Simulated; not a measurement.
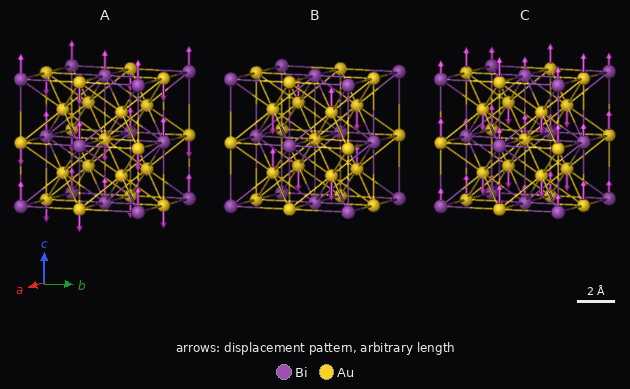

Modes of crystalline BiAu₃ (a generated structure), space group Fm-3m (No. 225), at the zone centre (one member of each degenerate set). The pink arrows give the relative displacements of the atoms. The picture is a ball-and-stick view of the conventional cell (4 times the calculation's cell), seen slightly off an axis. Lengths and directions refer to the drawn axes.

All numbers below come from DFT PBE, scalar-relativistic, plane waves, PAW.

The frequencies depend somewhat on the k-mesh and the smearing.

> Give the symmetry species and the selection rules of each.

A is T₁u, infrared-active by symmetry (45 cm⁻¹). B is T₂g, Raman-active by symmetry (64 cm⁻¹). C is T₁u, infrared-active by symmetry (74 cm⁻¹). The crystal has a centre of inversion, so no mode is both. In a metal the free carriers screen the infrared response.

Run time: the PBE phonon run behind this needed 2.4 min (wall time) on one thread (processor not recorded). The program was a development build.
